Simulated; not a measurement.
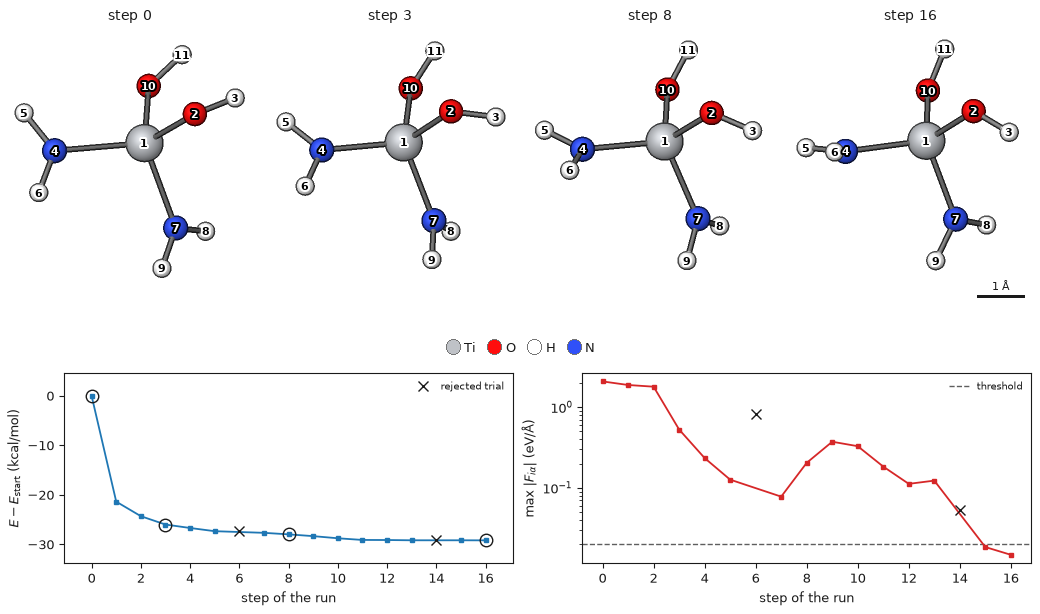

Frames of a relaxation of TiN2H6O2, marked on the history of the run. A ball-and-stick model, seen at a tilt.

The run prepares the start of a later molecular dynamics calculation, from a guessed geometry.

Computed with RKS PBE/def2-SVP.

Input
```yaml
crystal:
  periodic: [false, false, false]
  atoms:
    - { symbol: Ti, position_ang: [0.0, 0.0, 0.0] }
    - { symbol: O, position_ang: [0.0, 0.0, 1.92] }
    - { symbol: H, position_ang: [-0.9095, -0.2814, 2.2571] }
    - { symbol: "N", position_ang: [1.9426, 0.0, -0.686] }
    - { symbol: H, position_ang: [2.4408, -0.918, -0.8667] }
    - { symbol: H, position_ang: [2.4438, 0.918, -0.8582] }
    - { symbol: "N", position_ang: [-0.9703, 1.681, -0.686] }
    - { symbol: H, position_ang: [-1.9904, 1.6258, -0.9687] }
    - { symbol: H, position_ang: [-0.4498, 2.6017, -0.7565] }
    - { symbol: O, position_ang: [-0.9043, -1.5667, -0.6394] }
    - { symbol: H, position_ang: [-1.359, -2.0324, 0.133] }
basis:
  gaussian: { orbitals: def2-SVP }
hamiltonian:
  xc: pbe
relax:
  f_tol: 0.02
  max_steps: 40
```

Launched with:
```bash
dft run input.yaml --threads 4 --pin off --max-ram 5120MiB --backend cpu --events-out ev --progress --plain --runs-dir out
```

**What happens along the run?**

The atom that moves furthest after the best rigid fit is H6 (1.10 Å). By element the largest moves are H 1.10 Å, N 0.24 Å, O 0.17 Å, Ti 0.09 Å. Among the contacts that change: Ti1–N4 2.060 → 1.892 Å, Ti1–N7 2.059 → 1.895 Å, Ti1–O2 1.920 → 1.815 Å, Ti1–O10 1.919 → 1.816 Å. Bond angles that change, for instance: Ti1–O10–H11 109.5° → 125.6°, Ti1–O2–H3 109.5° → 124.5°, H8–N7–H9 120.0° → 109.5°. Among other motions, groups turn about Ti1–O2 by about 75°, Ti1–N4 by about 65°, Ti1–O10 by about 20°. Over 14 accepted moves (16 points after the start) the energy falls by 29.2 kcal/mol. The largest force component goes from 2.1 to 0.015 eV/Å. The line search rejected the trial steps at points 6, 14 of the run, counted from 0. From step 0 to 3: H3 moves most (0.43 Å), energy −26.0 kcal/mol. From step 3 to 8: H6 moves most (0.48 Å), energy −1.98 kcal/mol. From step 8 to 16: H6 moves most (0.42 Å), energy −1.21 kcal/mol.

```csv
step,"E − E(0), kcal/mol","largest force component, eV/Å",note
0,0.00,2.0831,
1,-21.35,1.8813,
2,-24.29,1.7923,
3,-25.98,0.5281,
4,-26.67,0.2339,
5,-27.32,0.1263,
6,-27.28,0.8196,rejected
7,-27.65,0.0778,
8,-27.96,0.2041,
9,-28.32,0.3726,
10,-28.75,0.3282,
11,-29.09,0.1834,
12,-29.10,0.1120,
13,-29.16,0.1229,
14,-29.15,0.0525,rejected
15,-29.16,0.0185,
16,-29.17,0.0148,
```

Cost: the PBE/def2-SVP relaxation behind this (11 atoms in its input) took 27 s on 4 threads of Arm Neoverse V2, with a peak memory of 0.18 GiB. The host was shared with other jobs. The program was a development build.
